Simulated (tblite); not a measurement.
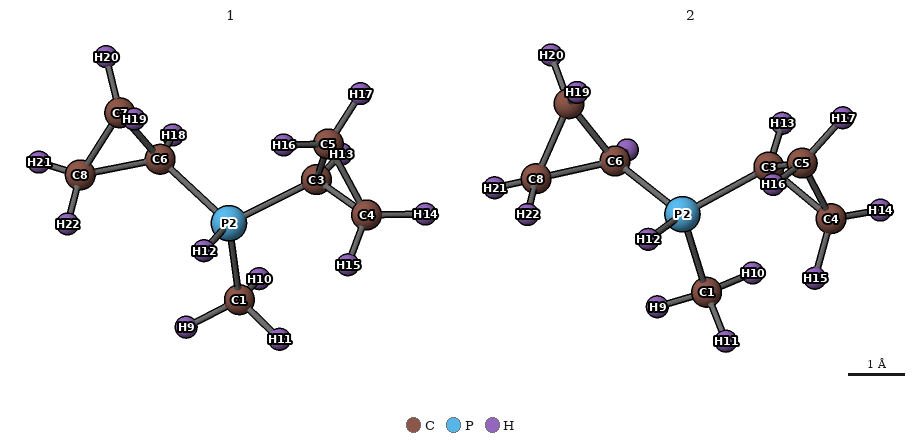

Two geometries of C$_{7}$H$_{14}$P (charge +1), drawn at one scale. One is the start of a relaxation, the other its converged end. Style: ball-and-stick. Shown at a tilt.

The calculation used GFN2-xTB geometry optimisation, gas phase (tblite). 

Which of the two is the end point?

Structure 1 is the relaxed one. Over 155 geometry steps the energy falls by 12.6 kcal/mol. The largest move after the best rigid fit is that of H16, 0.99 Å. By element the largest moves are H 0.99 Å, C 0.49 Å, P 0.32 Å. Some distances before and after: C5–H17 1.126 → 1.079 Å, C1–P2 1.841 → 1.804 Å, C4–H15 1.117 → 1.081 Å, C1–H9 1.123 → 1.090 Å. Bond angles that change, for instance: C3–C4–H14 111.1° → 117.6°, C3–P2–H12 112.9° → 106.8°, C1–P2–C3 104.9° → 110.9°. Groups turn about P2–C3 by about 35°, C1–P2 by about 25°.

Time and hardware: the GFN2-xTB geometry optimisation behind this (22 atoms in its input) needed 0.95 s (wall time) on one thread of Arm Neoverse V2, with a peak memory of 0.18 GiB. The host was shared with other jobs.
